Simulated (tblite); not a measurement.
# WOF3 (SMILES [O]=[W]([F])([F])[F]): GFN1-xTB

What is the vertical doublet–quartet gap of WOF3 at GFN1-xTB? Input form: an ASE script.

The results are computed with tblite 0.8.0.

6 further runs of the same task are left out: 6 set aside as unsound or not needed.

**1. The molecule**

WOF3 has 5 atoms, charge 0, and is taken as a doublet. As SMILES, `[O]=[W]([F])([F])[F]`. The shape comes from GFN2-xTB, which is rough for such elements, and wasn't checked as a minimum.

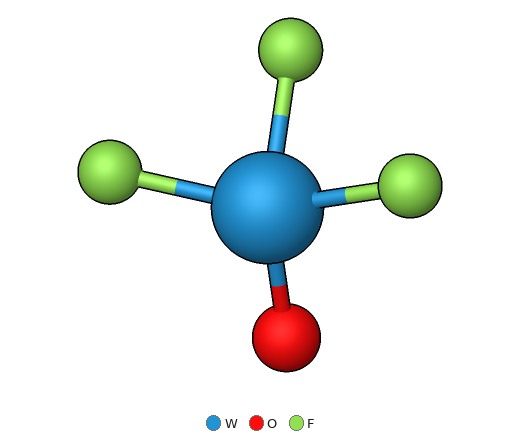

The structure, seen from a chosen angle (tungsten blue, oxygen red, fluorine green).

**2. Energy and gradient at GFN1-xTB**

The input, run.py:

```python
import json
import numpy as np
from ase import Atoms
from ase.units import Bohr
from tblite.ase import TBLite
from ase.units import kcal, mol as mol_
from ase.units import Debye

system = Atoms(["W", "O", "F", "F", "F"], positions=Bohr * np.array([
    [0.229073, -0.395898, 0.108584],
    [0.442290, -0.758782, 3.259475],
    [3.212497, 1.238262, -0.713485],
    [-1.206231, 2.083215, -1.948081],
    [-2.677610, -2.166798, -0.706493],
]))
start = system.get_positions()

system.calc = TBLite(
    method="GFN1-xTB",
    charge=0,
    multiplicity=2,
    accuracy=0.1,
    spin_polarization=1.0,
    verbosity=0,
)
print(f"E: {system.get_potential_energy() / (kcal / mol_):.6f} kcal/mol")
print(f"Dipole: {np.linalg.norm(system.get_dipole_moment()) / Debye:.4f} D")
print("Charges:", np.round(system.get_charges(), 4))
print("Forces (eV/angstrom):")
for a, F in zip(system, system.get_forces()):
    print(f"{a.symbol:<2} {F[0]:11.6f} {F[1]:11.6f} {F[2]:11.6f}")
json.dump(dict(energy=system.get_potential_energy(), forces=system.get_forces().tolist(), dipole=system.get_dipole_moment().tolist(), charges=system.get_charges().tolist(),
               symbols=system.get_chemical_symbols(), start=start.tolist(), final=system.positions.tolist()), open("results.json", "w"))
```

Launch:

```console
$ python run.py
```

Log:

```text
E: -14164.053165 kcal/mol
Dipole: 4.1470 D
Charges: [ 2.1396 -0.7128 -0.4769 -0.473  -0.4769]
Forces (eV/angstrom):
W    -1.079509    1.863592   -1.879846
O     0.239962   -0.414035    0.871974
F    -0.899804   -1.158315    0.332662
F     0.285261   -0.494692    0.345354
F     1.454089    0.203449    0.329857
```

Wall time 0.42 s (1 thread of Intel Xeon at 2.50GHz (Skylake/Cascade Lake), shared host).

**3. The quartet**

The input, script.py:

```python
import json
import numpy as np
from ase import Atoms
from tblite.ase import TBLite
from ase.units import Debye

molecule = Atoms(
    symbols=["W", "O", "F", "F", "F"],
    positions=[
        [0.121220, -0.209500, 0.057460],
        [0.234050, -0.401530, 1.724840],
        [1.699980, 0.655260, -0.377560],
        [-0.638310, 1.102390, -1.030880],
        [-1.416930, -1.146620, -0.373860],
    ],
)
start = molecule.get_positions()

molecule.calc = TBLite(
    method="GFN1-xTB",
    charge=0,
    multiplicity=4,
    accuracy=0.1,
    spin_polarization=1.0,
    verbosity=0,
)
print(f"Energy: {molecule.get_potential_energy():.6f} eV")
print(f"Dipole: {np.linalg.norm(molecule.get_dipole_moment()) / Debye:.4f} D")
print("Charges:", np.round(molecule.get_charges(), 4))
print("Forces (eV/angstrom):")
for a, F in zip(molecule, molecule.get_forces()):
    print(f"{a.symbol:<2} {F[0]:11.6f} {F[1]:11.6f} {F[2]:11.6f}")
json.dump(dict(energy=molecule.get_potential_energy(), forces=molecule.get_forces().tolist(), dipole=molecule.get_dipole_moment().tolist(), charges=molecule.get_charges().tolist(),
               symbols=molecule.get_chemical_symbols(), start=start.tolist(), final=molecule.positions.tolist()), open("results.json", "w"))
```

Launch:

```console
$ python script.py
```

Log:

```text
Energy: -609.339122 eV
Dipole: 3.1052 D
Charges: [ 1.7173 -0.5616 -0.3956 -0.3645 -0.3956]
Forces (eV/angstrom):
W    -0.268573    0.457878   -1.517989
O     0.516692   -0.888022    3.184830
F     0.852768    0.529084   -0.329956
F    -0.218083    0.375184   -1.009584
F    -0.882804   -0.474124   -0.327301
```

It took 0.41 s on 1 thread of Intel Xeon at 2.50GHz (Skylake/Cascade Lake), shared host.

**4. What came out**

Level: GFN1-xTB.

```
                                        quantity         value
                           doublet: total energy  -22.57186 Eh
                          doublet: dipole moment        4.15 D
               doublet: largest force on an atom    2.859 eV/Å
                           quartet: total energy  -22.39280 Eh
                          quartet: dipole moment        3.11 D
               quartet: largest force on an atom    3.346 eV/Å
vertical energy of the quartet above the doublet      4.872 eV
```

**Reading.** At this shape the quartet lies 4.87 eV (470 kJ/mol) above the doublet. The largest force (doublet) is 2.86 eV/Å: the shape isn't a stationary point for this species at this level.
